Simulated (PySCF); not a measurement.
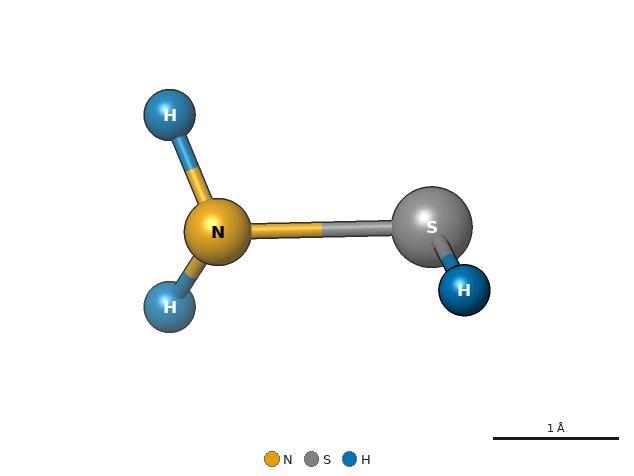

Distant atoms are faded towards the background colour. The geometry was computed by an optimisation with PBE0-D3(BJ)/def2-SVP. No frequency run is at hand to confirm it as a minimum. Masses are those of the most abundant isotopes; constants are for the rigid equilibrium geometry.

### Classify the rotor and give the rotational constants (cm⁻¹).

An asymmetric top (Cs): A = 4.88, B = 0.476, C = 0.467 cm⁻¹. Ray's parameter κ is −1.00, close to the prolate limit.

Time and hardware: the PBE0-D3(BJ)/def2-SVP geometry optimisation behind this (5 atoms in its input) took 2.7 s on one thread (processor not recorded).
